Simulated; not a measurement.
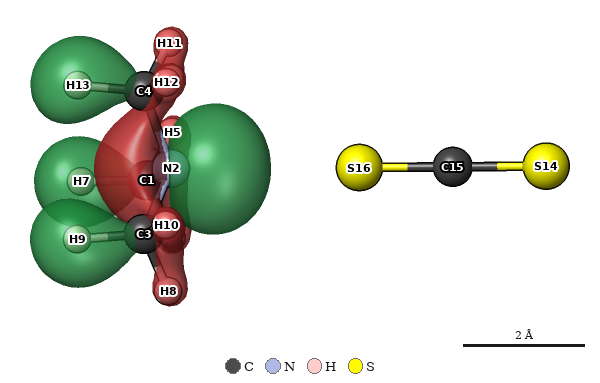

The picture shows: C$_{3}$H$_{9}$N···CS$_{2}$ (SMILES CN(C)C.S=C=S). One frontier orbital at ±0.1 Å⁻³ᐟ² (green and red are the two phases), seen across its widest extent.

Geometry: PBE0-D4/def2-TZVP.

These are results of an electronic-structure code, RKS PBE0-D4/def2-TZVPPD, not measurements.

The calculation's input:

```
crystal:
  periodic: [false, false, false]
  atoms:
    - {symbol: C, position_ang: [-0.991703, -0.966012, -0.971254]}
    - {symbol: N, position_ang: [-0.074407, 0.038472, -0.491001]}
    - {symbol: C, position_ang: [-0.595932, 1.370242, -0.679344]}
    - {symbol: C, position_ang: [1.234137, -0.109287, -1.080029]}
    - {symbol: H, position_ang: [-0.596928, -1.962186, -0.758710]}
    - {symbol: H, position_ang: [-1.952931, -0.865705, -0.461971]}
    - {symbol: H, position_ang: [-1.172489, -0.894998, -2.059604]}
    - {symbol: H, position_ang: [-1.557683, 1.468414, -0.170619]}
    - {symbol: H, position_ang: [-0.745208, 1.624605, -1.744802]}
    - {symbol: H, position_ang: [0.091497, 2.102919, -0.250284]}
    - {symbol: H, position_ang: [1.626924, -1.106395, -0.868165]}
    - {symbol: H, position_ang: [1.920264, 0.624312, -0.650451]}
    - {symbol: H, position_ang: [1.227897, 0.029797, -2.176754]}
    - {symbol: S, position_ang: [0.744180, -0.593325, 5.650377]}
    - {symbol: C, position_ang: [0.528675, -0.451576, 4.120454]}
    - {symbol: S, position_ang: [0.313809, -0.309376, 2.592055]}
basis:
  gaussian: {orbitals: "def2-TZVPPD.json"}
hamiltonian: {xc: pbe0, dispersion: d4}
output: {orbitals: {seedname: orbitals}}
```

Command:

```sh
dft run in.yaml --threads 2 --pin off --events-out ev --progress --plain --max-ram 22528MiB --backend cuda --devices 0, --max-vram 18GiB
```

Q: Which orbital is it: HOMO or LUMO?

A: The HOMO, at −6.38 eV. By Hirshfeld shares it lies mainly on N2 (about 55 %), C1 (about 5 %), C3 (about 5 %) and C4 (about 5 %).

Timing: the PBE0-D4/def2-TZVPPD run behind this (16 atoms in its input) took 3.6 s of wall time on one NVIDIA H100 GPU, with 2 threads of AMD EPYC 7R13. The host and GPU were shared, and the program was a development build.
